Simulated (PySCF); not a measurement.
**Frequency calculation, with input and output: C$_{5}$H$_{8}$**

C$_{5}$H$_{8}$ (ethylidenecyclopropane), computed with PBE0/pcSseg-1 displacements along normal modes, gas phase (PySCF 2.14.0).

The input sets isotopic masses.

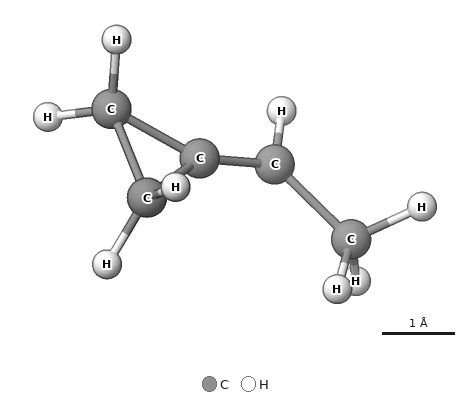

The structure as given in the input (ball-and-stick view, seen at a tilt).

Summary:

- outcome: converged
- wavenumbers, lowest and highest: 165 and 3201 cm⁻¹
- hardware: 1 CPU thread, shared host
- wall time: 13 min
- peak memory: 0.63 GiB

Input:
```
{"job": {"xc": "PBE0", "basis": "pcSseg-1", "grid": 2, "temperatures": [250, 400], "kind": "vib", "mass_numbers": [12, 12, 12, 12, 12, 1, 1, 1, 1, 1, 1, 1, 1]}, "charge": 0, "multiplicity": 1}
C      1.961283    -0.615911     0.023325
C      0.968134     0.498583     0.073340
C     -0.340830     0.343115     0.008862
C     -1.477804    -0.567883    -0.109837
C     -1.669564     0.945577     0.003873
H      2.649667    -0.495389    -0.823599
H      2.579707    -0.636568     0.930422
H      1.465759    -1.587018    -0.074589
H      1.360645     1.513135     0.170240
H     -1.755605    -1.180995     0.748008
H     -1.682281    -1.034995    -1.073674
H     -2.074922     1.337013     0.937275
H     -2.001743     1.483283    -0.884556
```

The first line tells a small driver script what to run in PySCF; the rest is the geometry in Å.

Launch command:
```bash
OMP_NUM_THREADS=1 python <driver script> task.json out
```

The program's output:
```
mode    cm-1    km/mol   phi_rrr   E(+)/cm-1  E(-)/cm-1
  1    164.70     1.57       9.3      66.72      65.86
  2    201.94     0.21      -8.7      36.47      37.08
  3    215.89     3.56       0.9      40.42      40.33
  4    346.55     1.09      -1.5      63.07      63.23
  5    515.13     1.89     -23.2      91.98      93.63
  6    736.43    12.51       4.9     132.81     132.47
  7    762.59     9.92       1.1     138.76     138.68
  8    770.36     3.08      -1.1     139.87     139.91
  9    947.65     4.82     -52.3     168.89     172.66
 10    958.02    10.23      -0.4     173.17     173.14
 11   1003.50    17.50      22.4     181.54     179.91
 12   1045.45     2.59     110.4     193.02     185.05
 13   1057.08     0.24      -0.2     190.73     190.75
 14   1078.43     0.82      15.5     195.15     194.07
 15   1091.51     1.21      -0.2     196.76     196.73
 16   1136.02     6.80      65.6     206.91     202.20
 17   1139.27     3.91    -100.2     201.61     208.82
 18   1164.99     0.00       0.4     210.01     210.01
 19   1350.56     7.11       4.7     243.78     243.40
 20   1402.51     2.49    -118.8     248.46     257.03
 21   1432.31     3.82     -10.9     257.64     258.44
 22   1463.54     8.54      16.4     264.15     262.97
 23   1470.12     9.67      -0.5     264.67     264.69
 24   1486.30     5.87     -36.5     266.26     268.89
 25   1883.86     1.56    -296.6     328.94     350.27
 26   3035.58    29.66   -1091.8     508.97     587.49
 27   3098.29    13.80       0.6     560.69     560.67
 28   3112.78     8.26     956.4     596.60     527.83
 29   3113.76    12.07    1120.2     602.68     522.11
 30   3134.80     1.00   -1122.3     526.41     607.09
 31   3151.87    26.25    -978.3     535.38     605.62
 32   3188.92     0.02      -1.5     575.41     575.51
 33   3200.92    10.53       0.7     577.69     577.61
```

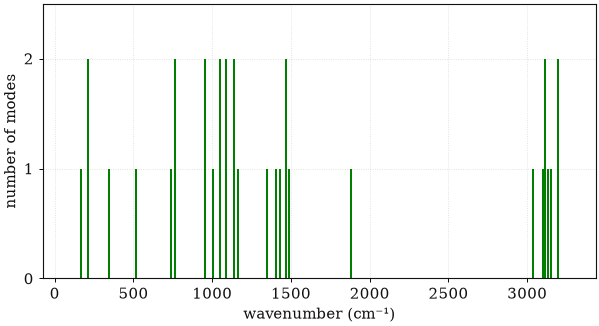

Harmonic vibrational wavenumbers from the force constants; neighbouring modes closer than 14 cm⁻¹ are counted in one stick. 33 modes from 165 to 3201 cm⁻¹, none imaginary.

Hardware: one thread of Arm Neoverse V1. The machine was shared with other jobs.
